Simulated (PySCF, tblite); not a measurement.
# C₅H₉BN₂: geometry, infrared bands and NMR shifts

What infrared bands and NMR shifts should C₅H₉BN₂ (`C#CCC(=C)B(N)N`) show?

Programs: tblite 0.8.0 and PySCF 2.14.0, with density-fitted response routines of our own. Each step states its level of theory. These are calculated values for one molecule in the gas phase, unless marked as measured. Atoms are numbered from 0 throughout.

### Step 1. The starting structure

17 atoms, charge 0, multiplicity 1; geometry from: force field or distance geometry start.

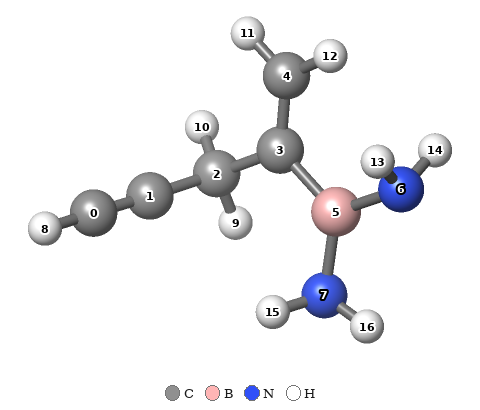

As it starts; carbon grey, boron pink, nitrogen blue, hydrogen white, atoms numbered; sticks join atoms by distance.

### Step 2. Geometry optimisation with GFN2-xTB

The job: settings as JSON, then the geometry in Å.

```
{"job": {"kind": "relax", "xc": "GFN2-xTB", "basis": "xTB"}, "charge": 0, "multiplicity": 1}
C      2.623800     1.205100     1.345700
C      2.086900     0.469200     0.545100
C      1.463300    -0.442300    -0.405700
C      0.023700    -0.698900    -0.012500
C     -0.256800    -1.756100     0.795600
B     -1.127600     0.290300    -0.472800
N     -2.582500     0.043200    -0.109300
N     -0.761300     1.513600    -1.311800
H      3.079300     1.857400     2.042800
H      1.490400     0.019800    -1.414700
H      2.033000    -1.386300    -0.457400
H      0.529100    -2.423200     1.128400
H     -1.271500    -1.969800     1.127800
H     -2.648900     0.022000     0.933900
H     -2.845100    -0.899100    -0.458500
H     -0.191600     2.140900    -0.705000
H     -1.651200     2.026300    -1.522800
```

The run is started by

```console
$ OMP_NUM_THREADS=1 python probes_run.py task.json out
```

The driver reads the jobs from task.json and runs them one after another.

Log:

```text
step      E/eV     max force
  0    -605.71035    2.936
  1    -605.89273    3.828
  2    -605.98279    3.358
  3    -606.12184    1.247
  4    -606.16857    0.705
  5    -606.21798    0.653
  6    -606.26432    0.723
  7    -606.30636    0.708
  8    -606.35587    0.463
  9    -606.38120    0.372
 10    -606.39596    0.388
 11    -606.41056    0.760
 12    -606.42903    0.383
 13    -606.46796    0.472
 14    -606.49027    0.479
 15    -606.50573    0.468
 16    -606.52003    0.271
 17    -606.53309    0.282
 18    -606.54321    0.243
 19    -606.55001    0.202
 20    -606.55461    0.203
 21    -606.56009    0.245
 22    -606.57096    0.386
 23    -606.59145    0.604
 24    -606.61777    0.783
 25    -606.64948    0.617
 26    -606.69342    1.046
 27    -606.75191    0.713
 28    -606.80391    1.002
 29    -606.83323    0.515
 30    -606.86066    0.933
 31    -606.88549    0.736
 32    -606.92701    0.521
 33    -606.96113    0.455
 34    -606.98925    0.448
 35    -606.99405    0.873
 36    -607.01053    0.446
 37    -607.01996    0.233
 38    -607.02920    0.146
 39    -607.03550    0.188
 40    -607.03837    0.167
 41    -607.04301    0.158
 42    -607.04740    0.143
 43    -607.05133    0.128
 44    -607.05401    0.125
 45    -607.05612    0.116
 46    -607.05845    0.088
 47    -607.06081    0.117
 48    -607.06256    0.077
 49    -607.06340    0.059
 50    -607.06385    0.049
 51    -607.06425    0.038
 52    -607.06457    0.041
 53    -607.06482    0.037
 54    -607.06508    0.040
 55    -607.06543    0.047
 56    -607.06586    0.048
 57    -607.06629    0.050
 58    -607.06663    0.042
 59    -607.06695    0.041
 60    -607.06738    0.047
 61    -607.06795    0.057
 62    -607.06860    0.064
 63    -607.06916    0.056
 64    -607.06962    0.054
 65    -607.07003    0.045
 66    -607.07040    0.052
 67    -607.07076    0.052
 68    -607.07118    0.050
 69    -607.07176    0.065
 70    -607.07261    0.088
 71    -607.07365    0.110
 72    -607.07458    0.096
 73    -607.07525    0.059
 74    -607.07584    0.061
 75    -607.07651    0.072
 76    -607.07728    0.103
 77    -607.07805    0.098
 78    -607.07871    0.073
 79    -607.07932    0.086
 80    -607.08008    0.097
 81    -607.08111    0.110
 82    -607.08240    0.134
 83    -607.08375    0.095
 84    -607.08474    0.135
 85    -607.08541    0.091
 86    -607.08604    0.083
 87    -607.08671    0.047
 88    -607.08726    0.093
 89    -607.08782    0.060
 90    -607.08824    0.060
 91    -607.08851    0.032
 92    -607.08885    0.050
 93    -607.08907    0.046
 94    -607.08924    0.033
 95    -607.08939    0.026
 96    -607.08954    0.028
 97    -607.08966    0.031
 98    -607.08975    0.024
 99    -607.08982    0.014
100    -607.08987    0.016
101    -607.08990    0.021
102    -607.08994    0.018
103    -607.08998    0.013
104    -607.09002    0.020
105    -607.09005    0.053
106    -607.09008    0.013
107    -607.09011    0.018
108    -607.09014    0.021
109    -607.09017    0.015
110    -607.09020    0.015
111    -607.09024    0.019
112    -607.09028    0.017
113    -607.09032    0.015
114    -607.09035    0.014
115    -607.09037    0.016
116    -607.09040    0.021
117    -607.09043    0.017
118    -607.09047    0.018
119    -607.09051    0.019
120    -607.09058    0.023
121    -607.09069    0.037
122    -607.09087    0.045
123    -607.09105    0.043
124    -607.09118    0.024
125    -607.09126    0.023
126    -607.09132    0.025
127    -607.09141    0.031
128    -607.09154    0.041
129    -607.09164    0.024
130    -607.09169    0.016
131    -607.09172    0.015
132    -607.09176    0.020
133    -607.09185    0.032
134    -607.09198    0.037
135    -607.09210    0.031
136    -607.09218    0.018
137    -607.09222    0.018
138    -607.09224    0.013
139    -607.09225    0.008
```

The steps of the relaxation: (not every step is listed)

| step | energy from step 0 (eV) | largest force (eV/Å) |
| --- | --- | --- |
| 0 | 0.0000 | 2.9360 |
| 1 | -0.1824 | 3.8284 |
| 2 | -0.2724 | 3.3580 |
| 3 | -0.4115 | 1.2472 |
| 4 | -0.4582 | 0.7046 |
| 5 | -0.5076 | 0.6526 |
| 6 | -0.5540 | 0.7233 |
| 7 | -0.5960 | 0.7080 |
| 8 | -0.6455 | 0.4627 |
| 20 | -0.8443 | 0.2031 |
| 32 | -1.2167 | 0.5214 |
| 44 | -1.3437 | 0.1253 |
| 56 | -1.3555 | 0.0482 |
| 68 | -1.3608 | 0.0495 |
| 80 | -1.3697 | 0.0968 |
| 92 | -1.3785 | 0.0496 |
| 104 | -1.3797 | 0.0199 |
| 116 | -1.3801 | 0.0210 |
| 128 | -1.3812 | 0.0415 |
| 134 | -1.3816 | 0.0369 |
| 135 | -1.3818 | 0.0312 |
| 136 | -1.3818 | 0.0182 |
| 137 | -1.3819 | 0.0185 |
| 138 | -1.3819 | 0.0125 |
| 139 | -1.3819 | 0.0081 |

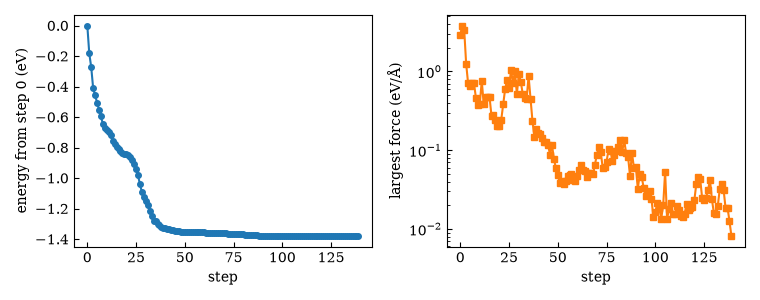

Energy and largest force along the relaxation.

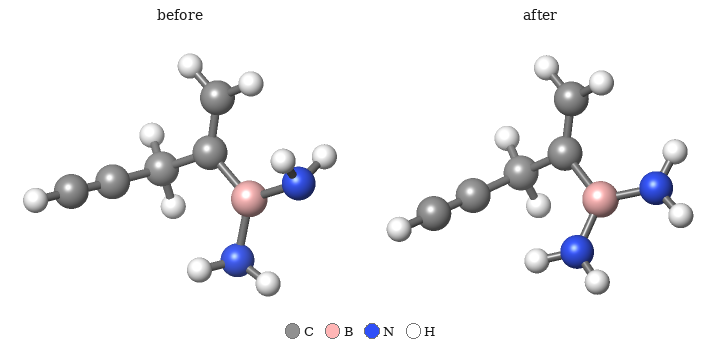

The geometry before (left) and after (right).

Distances of close pairs at the start and the end, largest changes first:

| bond | before (Å) | after (Å) | change (Å) |
| --- | --- | --- | --- |
| B5–N7 | 1.528 | 1.403 | -0.125 |
| B5–N6 | 1.520 | 1.405 | -0.115 |
| N7–H16 | 1.048 | 1.004 | -0.044 |
| N6–H13 | 1.046 | 1.004 | -0.041 |
| N7–H15 | 1.042 | 1.004 | -0.038 |
| N6–H14 | 1.039 | 1.003 | -0.036 |
| C3–C4 | 1.360 | 1.327 | -0.033 |
| C2–H9 | 1.110 | 1.094 | -0.016 |

The end geometry stands in the next job.

### Step 3. Harmonic vibrations with GFN2-xTB

The job: settings as JSON, then the geometry in Å.

```
{"job": {"kind": "ir", "xc": "GFN2-xTB", "basis": "xTB"}, "charge": 0, "multiplicity": 1}
C      2.567279     1.405084     0.943373
C      2.047241     0.534268     0.306775
C      1.399157    -0.526025    -0.439540
C      0.008674    -0.786109     0.107808
C     -0.198416    -1.870345     0.845054
B     -1.119956     0.270810    -0.223805
N     -2.451319    -0.152238    -0.370883
N     -0.786950     1.621681    -0.405776
H      3.030684     2.165855     1.497292
H      1.331445    -0.226017    -1.489726
H      2.015901    -1.427624    -0.368624
H      0.582627    -2.582285     1.073010
H     -1.163732    -2.088879     1.271570
H     -3.212161     0.469688    -0.578424
H     -2.733171    -1.110211    -0.279776
H      0.140960     1.974075    -0.254569
H     -1.465261     2.340304    -0.584811
```

Log:

```text
mode    cm-1     km/mol
  1      39.7      0.12
  2      65.2      0.63
  3     123.1      0.43
  4     188.1      0.32
  5     242.1      1.08
  6     288.3      0.35
  7     309.2      1.13
  8     347.9      1.92
  9     380.3     23.46
 10     413.2      2.98
 11     467.7    235.22
 12     475.7      4.99
 13     502.7    149.95
 14     521.3     11.93
 15     601.1      8.70
 16     633.8     18.53
 17     642.0     19.52
 18     681.8     13.88
 19     726.7      0.85
 20     813.9      5.80
 21     889.0     37.96
 22     906.4     24.00
 23     933.2      1.50
 24     949.2      0.83
 25    1015.9      4.77
 26    1125.1     11.44
 27    1178.3     53.18
 28    1270.4      4.50
 29    1299.6    121.66
 30    1377.3    230.20
 31    1424.4     12.92
 32    1442.7      2.97
 33    1535.1    164.54
 34    1536.8     64.49
 35    1684.8      5.75
 36    2287.7     27.79
 37    2932.8     37.23
 38    2945.8     39.51
 39    3055.3     67.42
 40    3100.6     58.33
 41    3394.7      1.77
 42    3507.2     10.31
 43    3513.2      4.93
 44    3550.6      2.67
 45    3563.2      2.34
```

The strongest bands and the atoms that carry them (share of the mass-weighted mode):

| cm⁻¹ | km/mol | atoms |
| --- | --- | --- |
| 468 | 235.2 | H16 49 %, H13 14 %, N7 11 % |
| 503 | 149.9 | B5 31 % |
| 1300 | 121.7 | B5 47 %, C3 25 % |
| 1377 | 230.2 | B5 62 % |
| 1535 | 164.5 | H15 31 %, H16 31 %, N7 15 % |
| 1537 | 64.5 | H14 34 %, H13 34 %, N6 12 % |
| 3055 | 67.4 | H11 91 % |
| 3101 | 58.3 | H12 90 % |

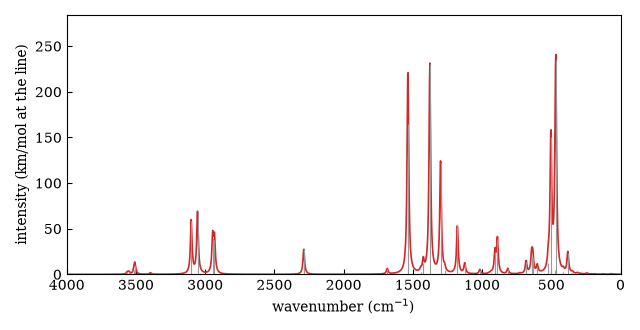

The infrared spectrum from these modes, unscaled. Lines are broadened to a width of 14 cm⁻¹ (Lorentzian).

### Step 4. NMR shieldings: PBE0/pcSseg-1

Settings changed since step 3:

```diff
@@ -1,2 +1,2 @@
-{"job": {"kind": "ir", "xc": "GFN2-xTB", "basis": "xTB"}, "charge": 0, "multiplicity": 1}
+{"job": {"kind": "nmr", "xc": "PBE0", "basis": "pcSseg-1"}, "charge": 0, "multiplicity": 1}
 C      2.567279     1.405084     0.943373
```

Level: GIAO PBE0/pcSseg-1 NMR shielding, non-relativistic, gas phase.

Log:

```text
coarse grid: 14224 points
cycle   1  E = -329.7310625174  dE =  1.074e+00  |g| = 6.133e-01  |ddm| = 3.772e+00
cycle   2  E = -329.7218551979  dE =  9.207e-03  |g| = 6.675e-01  |ddm| = 1.193e+00
cycle   3  E = -329.8215937816  dE = -9.974e-02  |g| = 7.497e-02  |ddm| = 5.949e-01
cycle   4  E = -329.8226510983  dE = -1.057e-03  |g| = 3.134e-02  |ddm| = 7.687e-02
cycle   5  E = -329.8228576771  dE = -2.066e-04  |g| = 1.241e-02  |ddm| = 3.124e-02
cycle   6  E = -329.8228945240  dE = -3.685e-05  |g| = 3.139e-03  |ddm| = 1.203e-02
cycle   7  E = -329.8228964555  dE = -1.931e-06  |g| = 1.454e-03  |ddm| = 3.493e-03
final grid: 137584 points
cycle   8  E = -329.8654063476  dE = -4.754e-05  |g| = 1.011e-02  |ddm| = 5.482e-02
cycle   9  E = -329.8653883149  dE =  1.803e-05  |g| = 1.346e-02  |ddm| = 1.833e-02
cycle  10  E = -329.8654274790  dE = -3.916e-05  |g| = 3.427e-03  |ddm| = 1.069e-02
cycle  11  E = -329.8654303273  dE = -2.848e-06  |g| = 4.080e-04  |ddm| = 2.450e-03
cycle  12  E = -329.8654303631  dE = -3.583e-08  |g| = 1.460e-04  |ddm| = 4.032e-04
cycle  13  E = -329.8654303680  dE = -4.892e-09  |g| = 2.809e-05  |ddm| = 1.582e-04
cycle  14  E = -329.8654303682  dE = -1.631e-10  |g| = 1.166e-05  |ddm| = 3.468e-05
converged SCF energy = -329.8654303682

GIAO shielding tensors (ppm)
atom      isotropic    diamagn.    paramagn.     s11        s22        s33       span
  0 C      110.682     257.691    -147.009     38.911     47.604    245.532    206.621
  1 C       96.843     267.129    -170.285     -3.258     -1.231    295.019    298.277
  2 C      156.183     244.433     -88.250    142.754    153.216    172.578     29.824
  3 C       32.657     259.991    -227.334    -91.310     17.302    171.978    263.289
  4 C       57.755     253.722    -195.967    -53.986     77.550    149.702    203.688
  5 B       75.577     192.680    -117.103     46.158     68.752    111.823     65.665
  6 N      205.599     316.460    -110.861    162.470    205.592    248.735     86.265
  7 N      201.235     318.197    -116.962    153.898    211.136    238.670     84.771
  8 H       30.176      34.503      -4.327     24.939     25.409     40.181     15.241
  9 H       28.460      28.386       0.075     25.988     26.805     32.588      6.599
 10 H       28.723      28.850      -0.127     24.386     27.880     33.902      9.515
 11 H       25.992      31.259      -5.267     22.758     25.063     30.155      7.397
 12 H       26.125      32.328      -6.203     23.172     24.851     30.352      7.180
 13 H       29.690      30.553      -0.863     23.539     27.029     38.502     14.963
 14 H       29.352      31.939      -2.587     22.884     27.579     37.594     14.710
 15 H       28.008      33.582      -5.574     19.553     27.064     37.408     17.856
 16 H       29.536      31.503      -1.967     23.483     27.037     38.090     14.607
```

Run time: 53 s. Hardware: 1 thread of Arm Neoverse N1, shared host; peak memory 0.82 GiB.

Shifts follow as δ = σ(reference) − σ, with reference shieldings (ppm) from runs at the same level and on the same kind of geometry: ¹H TMS 31.72, ¹³C TMS 186.9, ¹⁵N NH3 267.7, ¹¹B BF3·OEt2 100.1. The references are single molecules in the gas phase, so shifts against H2O, NH3, PH3, H3PO4 or CFCl3 are not on the usual liquid scales and can be off by tens of ppm. Atoms listed in one row are averaged.

| atoms | environment | σ (ppm) | δ (ppm) | δ scaled to CDCl3 |
| --- | --- | --- | --- | --- |
| C3 | fully substituted alkene carbon | 32.7 | 154.3 | 148.7 |
| C4 | terminal =CH2 carbon | 57.8 | 129.2 | 124.2 |
| C1 | alkyne carbon | 96.8 | 90.1 | 86.0 |
| C0 | terminal alkyne carbon | 110.7 | 76.2 | 72.5 |
| C2 | allylic sp3 CH2 | 156.2 | 30.7 | 28.1 |
| H11 | hydrogen on a terminal =CH2 carbon | 25.99 | 5.73 | 5.50 |
| H12 | hydrogen on a terminal =CH2 carbon | 26.12 | 5.59 | 5.38 |
| H9, H10 | hydrogen on an allylic sp3 CH2 | 28.59 | 3.13 | 3.05 |
| H13, H14, H15, H16 | hydrogen on a nitrogen bonded to B | 29.15 | 2.57 | – |
| H8 | hydrogen on a terminal alkyne carbon | 30.18 | 1.54 | 1.56 |
| B5 | boron bonded to C, 2 N | 75.6 | 24.5 | – |
| N6, N7 | nitrogen bonded to B, 2 H | 203.4 | 64.3 | – |

The scaled column applies a straight-line fit of computed shieldings to shifts measured in CDCl3 (root-mean-square error 0.16 ppm for H, 1.9 ppm for C).

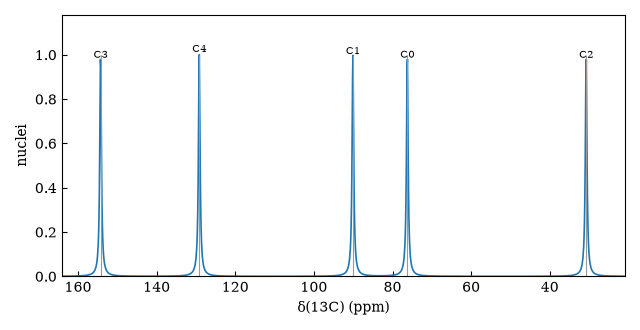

¹³C lines at the computed shifts, without couplings. Lines are broadened to a width of 0.49 ppm (Lorentzian).

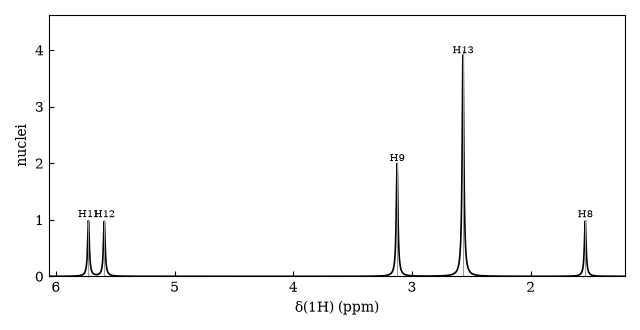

¹H lines at the computed shifts, without couplings. Lines are broadened to a width of 0.02 ppm (Lorentzian).

Charges from the same density, by scheme (e):

| atoms | Mulliken | IAO | Hirshfeld | ESP fit |
| --- | --- | --- | --- | --- |
| C0 | -0.38 | -0.27 | -0.13 | -0.57 |
| C1 | 0.14 | -0.02 | -0.03 | 0.18 |
| C2 | -0.09 | -0.27 | -0.05 | -0.34 |
| C3 | -0.45 | -0.09 | -0.05 | 0.09 |
| C4 | -0.11 | -0.30 | -0.10 | -0.53 |
| B5 | 0.56 | 0.27 | 0.15 | 0.62 |
| N6, N7 | -0.48 | -0.59 | -0.27 | -1.03 |

Mulliken charges:

C0 -0.38; C1 0.14; C2 -0.09; C3 -0.45; C4 -0.11; B5 0.56; N6 -0.48; N7 -0.48; H8 0.04; H9 0.15; H10 0.15; H11 0.10; H12 0.10; H13 0.18; H14 0.18; H15 0.20; H16 0.17

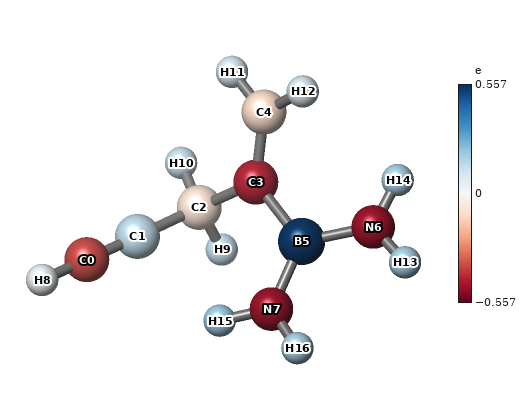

Mulliken charges, as colours on the atoms.

Mayer bond orders: C0–C1 2.58, C1–C2 1.02, C2–C3 1.04, C3–C4 2.00, C3–B5 0.84, B5–N6 1.24, B5–N7 1.25.

The fields below are evaluated on a grid from the run's orbitals.

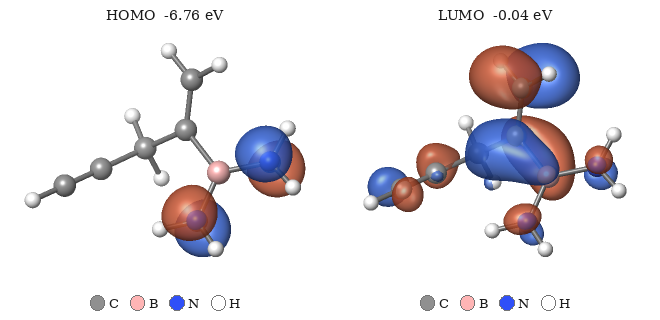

Frontier orbitals at PBE0/pcSseg-1; each surface holds 70 % of the orbital's density, blue and red mark the sign.

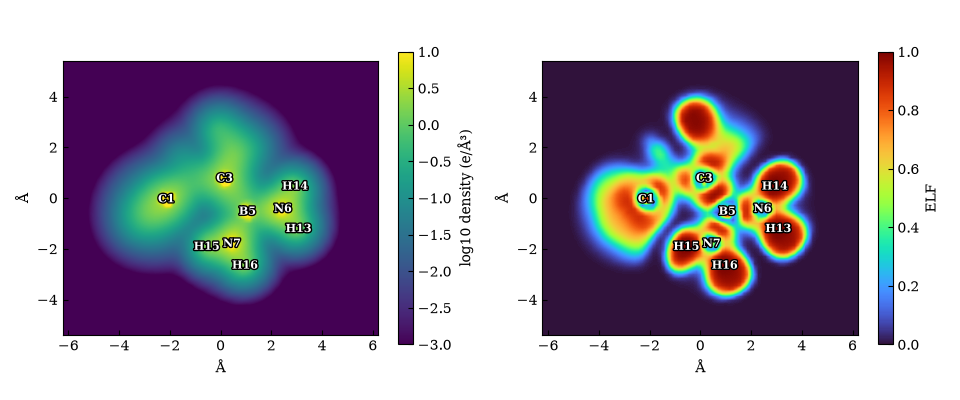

Density (left) and ELF (right) in a plane through or near 9 of the atoms.

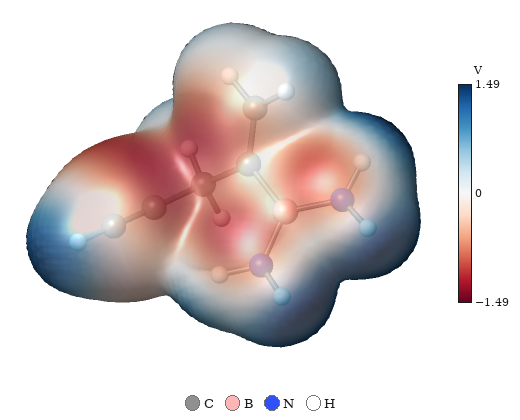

Electrostatic potential on the surface of density 0.002 e/bohr³; red is low, blue high. It runs from -1.09 V near C1 to 1.49 V near H13.

### Step 5. Results

| quantity | value |
| --- | --- |
| strongest single infrared mode (GFN2-xTB) | 468 cm⁻¹, 235 km/mol |
| zero-point energy (GFN2-xTB) | 84.2 kcal/mol |
| ¹³C shifts against TMS (PBE0/pcSseg-1) | 154.3, 129.2, 90.1, 76.2, 30.7 ppm |
| ¹H shifts against TMS (PBE0/pcSseg-1, means over atoms taken as alike) | 5.73, 5.59, 3.13, 2.57, 1.54 ppm |
| ¹¹B shifts against BF3·OEt2 (PBE0/pcSseg-1) | 24.5 ppm |
| ¹⁵N shifts against NH3 (PBE0/pcSseg-1, means over atoms taken as alike) | 64.3 ppm |
| surface potential, least and greatest | -1.09 V and 1.49 V |

In words: Over 139 steps the energy fell by 1.382 eV; of the close pairs, B5–N7 changed most, 1.528 to 1.403 Å. All 45 modes are real, so the xTB geometry is a minimum. The strongest single mode, at 468 cm⁻¹, has its largest shares on H16, H13 and N7 (the list is cut at 3 atoms). GFN2-xTB is a fitted tight-binding method: band positions and strengths are rough. Its intensities can rank the bands wrongly. At PBE0/pcSseg-1: Shielding is most anisotropic at C1 (span 298 ppm, paramagnetic term -170 ppm).
